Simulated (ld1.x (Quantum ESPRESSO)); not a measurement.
```yaml
element: niobium (Nb)
generator: ld1.x (Quantum ESPRESSO) 7.5
type: PAW
functional: LDA (PZ)
relativity: non-relativistic
frozen_core: [Kr]
valence_charge: 5
reference_configuration: 4d4 5s0 5p0 (charge +1)
partial_waves: 5s (bound, empty): rcutus 1.40 bohr; 5s channel at 0.25 Ry: rcutus 1.40 bohr; 5p (bound, empty): rcutus 3.75 bohr; 5p channel at 2.35 Ry: rcutus 3.75 bohr; 4d (bound): rcutus 1.75 bohr; 4d channel at 0.2 Ry: rcutus 1.75 bohr
local_potential: all-electron potential smoothed inside 1.95 bohr (lloc = -1)
core_correction: Bessel-smoothed model core inside 1.20 bohr
augmentation_charge: BESSEL, radius 1.50 bohr
```

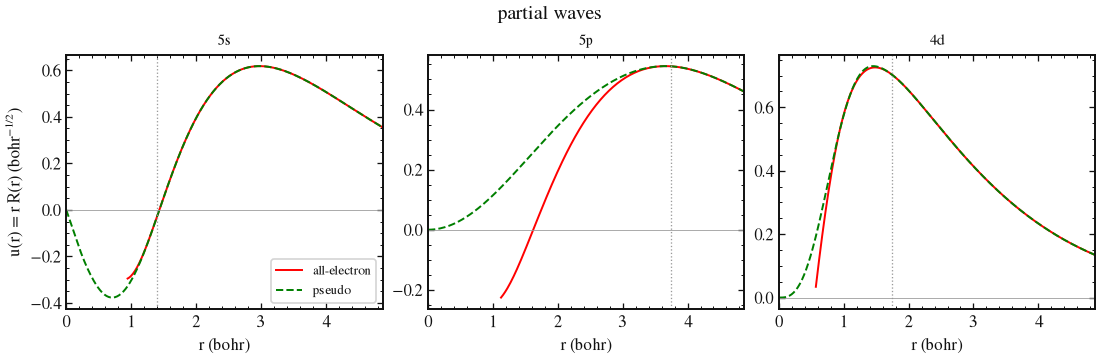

Pseudo-waves (dashed) against the all-electron radial functions (solid). Dotted lines mark the matching radii. The all-electron curves start outside the innermost oscillations, which aren't drawn.

Pseudo-waves: 5s has a node at about 1.4 bohr; 5p has no node; 4d has no node. The node in 5s is a flaw: the lowest valence state of a channel should be nodeless, and the radius lies inside the outermost all-electron node (5s 1.40 bohr against 1.44).

- Cutoffs needed: 30 Ry and 45 Ry (the cutoffs, on a coarse ladder, from which the occupation-weighted sum of valence levels, in a spherical-Bessel basis at the reference potential, stays within 10 and 1 mRy of its value at 400 Ry)
- Ghost test: ghost state below the valence levels: s at -61.8 eV (spherical-Bessel basis up to 400 Ry, 20 bohr box)
- Configuration tests: test run stopped at test 1 of 9 (negative rho)
- Lowest eigenvalue of the overlap operator: 0.38 (s channel)

Time and hardware: the run behind this took 1.3 s of wall time on one thread (processor not recorded).
